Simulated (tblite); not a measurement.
**CH8GaN (SMILES C[NH2+][GaH3-]) at GFN1-xTB**

What is the vertical ionisation energy of CH8GaN at GFN1-xTB? 

The calculation is run with tblite 0.8.0.

20 further runs of the same task are left out: 3 that didn't finish, 17 set aside as unsound or not needed.

### 1 The system as given

CH8GaN has 11 atoms, charge 0, and is taken as a singlet. SMILES: `C[NH2+][GaH3-]`. Geometry: relaxed at PBE0-D4/def2-TZVP.

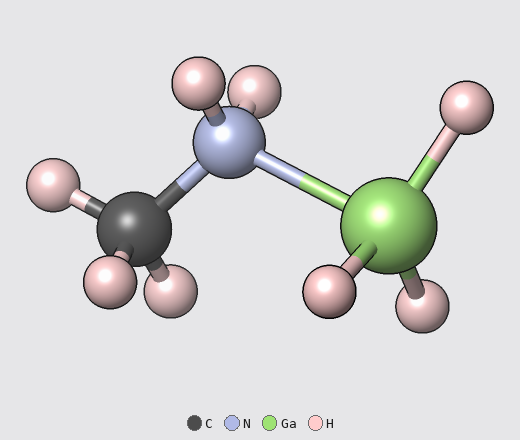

Viewed from a chosen angle; carbon dark grey, nitrogen light blue, gallium green, hydrogen pink.

### 2 Energy and forces at GFN1-xTB

Input file script.py:

```python
import json
import numpy as np
from ase import Atom, Atoms
from tblite.ase import TBLite
from ase.units import Hartree
from ase.units import Debye

mol = Atoms([
    Atom("C", (1.119600, -0.771000, 0.401700)),
    Atom("N", (0.363000, 0.484900, 0.402600)),
    Atom("Ga", (-1.438000, 0.394000, -0.736400)),
    Atom("H", (2.039100, -0.708000, 0.989100)),
    Atom("H", (1.365800, -1.030500, -0.627600)),
    Atom("H", (0.486700, -1.561000, 0.805000)),
    Atom("H", (0.111000, 0.751800, 1.348100)),
    Atom("H", (0.922800, 1.241800, 0.025100)),
    Atom("H", (-0.801500, 0.044600, -2.143600)),
    Atom("H", (-2.151700, -0.776000, 0.056700)),
    Atom("H", (-1.951500, 1.872600, -0.500100)),
])
start = mol.get_positions()

mol.calc = TBLite(method="GFN1-xTB", charge=0, accuracy=0.1, spin_polarization=1.0)
print(f"Energy: {mol.get_potential_energy() / Hartree:.6f} Eh")
print(f"Dipole: {np.linalg.norm(mol.get_dipole_moment()) / Debye:.4f} D")
for a, q in zip(mol, mol.get_charges()):
    print(f"{a.symbol}{a.index + 1} {q:+.4f}")
print("Forces (eV/angstrom):")
for a, F in zip(mol, mol.get_forces()):
    print(f"{a.symbol:<2} {F[0]:11.6f} {F[1]:11.6f} {F[2]:11.6f}")
json.dump(dict(energy=mol.get_potential_energy(), forces=mol.get_forces().tolist(), dipole=mol.get_dipole_moment().tolist(), charges=mol.get_charges().tolist(),
               symbols=mol.get_chemical_symbols(), start=start.tolist(), final=mol.positions.tolist()), open("results.json", "w"))
```

On the command line:

```bash
$ python script.py
```

Output:

```text
------------------------------------------------------------
  cycle        total energy    energy error   density error
------------------------------------------------------------
      1     -10.95244979677  -1.1059059E+01   3.1439084E-01
      2     -10.97217085504  -1.9721058E-02   1.7799681E-01
      3     -10.97399383949  -1.8229845E-03   3.1282272E-02
      4     -10.97446351759  -4.6967810E-04   3.4527456E-03
      5     -10.97447748125  -1.3963661E-05   1.0705273E-03
      6     -10.97447921088  -1.7296288E-06   2.5493574E-04
      7     -10.97447928959  -7.8712883E-08   3.2594742E-05
      8     -10.97447929103  -1.4344828E-09   1.5038972E-05
      9     -10.97447929123  -1.9947599E-10   2.9832226E-06
     10     -10.97447929124  -1.0974333E-11   2.8150566E-07
------------------------------------------------------------

 total:                                   0.016 sec
Energy: -10.974479 Eh
Dipole: 5.8728 D
C1 +0.0529
N2 -0.3638
Ga3 +0.2340
H4 +0.0214
H5 +0.0436
H6 +0.0436
H7 +0.2122
H8 +0.2122
H9 -0.1522
H10 -0.1522
H11 -0.1519
Forces (eV/angstrom):
C     0.010860    0.017897    0.011611
N    -0.126986    0.161576   -0.019552
Ga   -0.354195   -0.057180   -0.239232
H    -0.014076    0.121600    0.037036
H     0.055854    0.021612   -0.016764
H     0.008123   -0.008459    0.062114
H     0.254064   -0.124254    0.023346
H     0.183065   -0.167489    0.138255
H    -0.225366    0.094350    0.307081
H     0.106391    0.295988   -0.233961
H     0.102266   -0.355642   -0.069935
```

It took 0.36 s on 1 thread of Intel Xeon at 2.70GHz, shared host.

### 3 The doublet cation

Input file run.py:

```python
import json
import numpy as np
from ase import Atoms
from ase.units import Bohr
from tblite.ase import TBLite
from ase.units import Debye

atoms = Atoms(["C", "N", "Ga", "H", "H", "H", "H", "H", "H", "H", "H"], positions=Bohr * np.array([
    [2.115737, -1.456979, 0.759103],
    [0.685971, 0.916328, 0.760804],
    [-2.717426, 0.744552, -1.391594],
    [3.853341, -1.337926, 1.869128],
    [2.580988, -1.947363, -1.185992],
    [0.919730, -2.949862, 1.521230],
    [0.209760, 1.420696, 2.547540],
    [1.743839, 2.346662, 0.047432],
    [-1.514615, 0.084282, -4.050817],
    [-4.066124, -1.466427, 0.107147],
    [-3.687801, 3.538701, -0.945052],
]))
start = atoms.get_positions()

atoms.calc = TBLite(
    method="GFN1-xTB",
    charge=1,
    multiplicity=2,
    accuracy=0.1,
    spin_polarization=1.0,
)
print(f"E: {atoms.get_potential_energy():.6f} eV")
print(f"Dipole: {np.linalg.norm(atoms.get_dipole_moment()) / Debye:.4f} D")
for a, q in zip(atoms, atoms.get_charges()):
    print(f"{a.symbol}{a.index + 1} {q:+.4f}")
print("Forces (eV/angstrom):")
for a, F in zip(atoms, atoms.get_forces()):
    print(f"{a.symbol:<2} {F[0]:11.6f} {F[1]:11.6f} {F[2]:11.6f}")
json.dump(dict(energy=atoms.get_potential_energy(), forces=atoms.get_forces().tolist(), dipole=atoms.get_dipole_moment().tolist(), charges=atoms.get_charges().tolist(),
               symbols=atoms.get_chemical_symbols(), start=start.tolist(), final=atoms.positions.tolist()), open("results.json", "w"))
```

On the command line:

```bash
$ python run.py
```

Output:

```text
------------------------------------------------------------
  cycle        total energy    energy error   density error
------------------------------------------------------------
      1     -10.37041804187  -1.0477027E+01   3.3444733E-01
      2     -10.42277171638  -5.2353675E-02   1.9221525E-01
      3     -10.41323319785   9.5385185E-03   1.2271541E-01
      4     -10.43828963477  -2.5056437E-02   6.2595558E-02
      5     -10.41258140449   2.5708230E-02   7.9625581E-02
      6     -10.43576630814  -2.3184904E-02   5.9422436E-02
      7     -10.44275968621  -6.9933781E-03   2.8111150E-02
      8     -10.44438465663  -1.6249704E-03   1.5441224E-02
      9     -10.44448338069  -9.8724058E-05   1.4037150E-02
     10     -10.44463632100  -1.5294031E-04   1.1714591E-02
     11     -10.44496326271  -3.2694172E-04   5.9501710E-03
     12     -10.44503284312  -6.9580404E-05   3.3692019E-03
     13     -10.44506871527  -3.5872153E-05   1.1478492E-03
     14     -10.44507046142  -1.7461477E-06   7.1394607E-04
     15     -10.44507175269  -1.2912756E-06   7.4748744E-05
     16     -10.44507176119  -8.4939416E-09   6.9739940E-05
     17     -10.44507176875  -7.5629885E-09   3.2365772E-05
     18     -10.44507177199  -3.2346712E-09   9.9149318E-06
     19     -10.44507177205  -6.3653971E-11   8.5010449E-06
     20     -10.44507177230  -2.4686031E-10   2.5177406E-06
     21     -10.44507177231  -1.6463275E-11   1.5169573E-06
------------------------------------------------------------

 total:                                   0.025 sec
E: -284.224880 eV
Dipole: 2.7771 D
C1 +0.0580
N2 -0.3851
Ga3 +0.5479
H4 +0.0781
H5 +0.0654
H6 +0.0654
H7 +0.2449
H8 +0.2449
H9 +0.0245
H10 +0.0244
H11 +0.0316
Forces (eV/angstrom):
C     0.035721   -0.165598   -0.041237
N    -0.583451    0.378977   -0.220178
Ga    0.242392   -0.112558    0.107013
H    -0.042289    0.166490    0.036545
H     0.117384   -0.018551   -0.102224
H    -0.018312   -0.101790    0.119889
H     0.321859   -0.051832    0.202220
H     0.340583   -0.040998    0.171380
H    -0.320227   -0.005981    0.101178
H    -0.078374    0.141803   -0.294815
H    -0.015285   -0.189961   -0.079770
```

It took 0.36 s on 1 thread of Intel Xeon at 2.70GHz, shared host.

### 4 What came out

Level: GFN1-xTB.

```
                                          quantity         value
                      singlet CH8GaN: total energy  -10.97448 Eh
                     singlet CH8GaN: dipole moment        5.87 D
          singlet CH8GaN: largest force on an atom    0.431 eV/Å
                      doublet cation: total energy  -10.44507 Eh
          doublet cation: largest force on an atom    0.730 eV/Å
vertical ionisation energy (to the doublet cation)     14.406 eV
```

What this shows: The vertical ionisation energy comes to 14.41 eV (1390 kJ/mol). The largest force (singlet CH8GaN) is 0.43 eV/Å: the shape isn't a stationary point for this species at this level. xTB total energies overstate such differences by several eV unless an empirical shift is taken off; none is applied here.
